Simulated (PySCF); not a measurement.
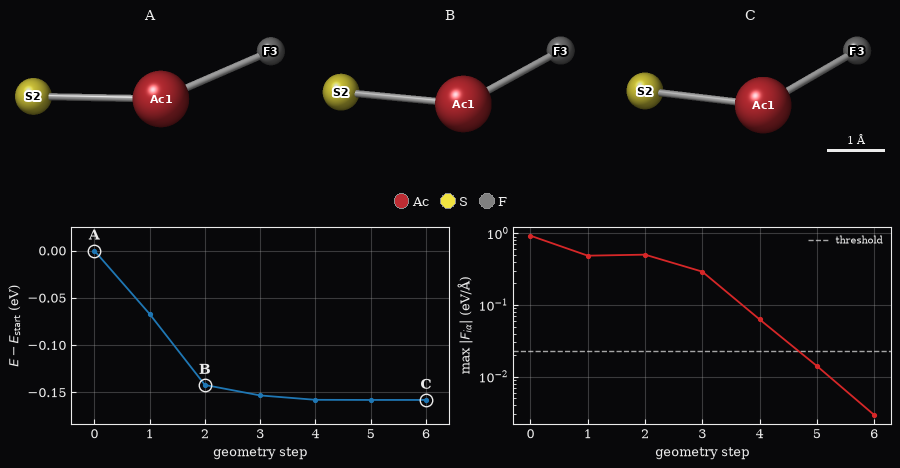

Frames of a relaxation of AcSF, marked on the history of the run. A ball-and-stick model, seen from a free direction.

The calculation used RKS PBE0, Ac Stuttgart RSC 1997 with ECP60, S def2-SVP, F def2-SVP; non-relativistic Hamiltonian with scalar-relativistic core potentials; density fitting in PySCF 2.14.0. Settings: symmetry kept (Cs).

### Describe the path.

After 6 geometry steps the energy has fallen by 0.158 eV. The largest force component goes from 0.93 to 0.0029 eV/Å. The atom that moves furthest after the best rigid fit is F3 (0.27 Å). Largest moves by element: F 0.27 Å, S 0.24 Å, Ac 0.24 Å. Some distances before and after: Ac1–F3 2.227 → 2.166 Å, Ac1–S2 2.498 → 2.506 Å. Among the angles between lasting bonds that change: S2–Ac1–F3 131.8° → 111.1°. The run took 35 s on 2 threads of Intel(R) Xeon(R) Platinum 8488C (Sapphire Rapids), with other jobs on the host, peak memory 0.68 GiB. From step 0 to 2: Ac and F atoms move most (0.21 Å), energy −0.142 eV. From step 2 to 6: S2 moves most (0.07 Å), energy −0.016 eV.
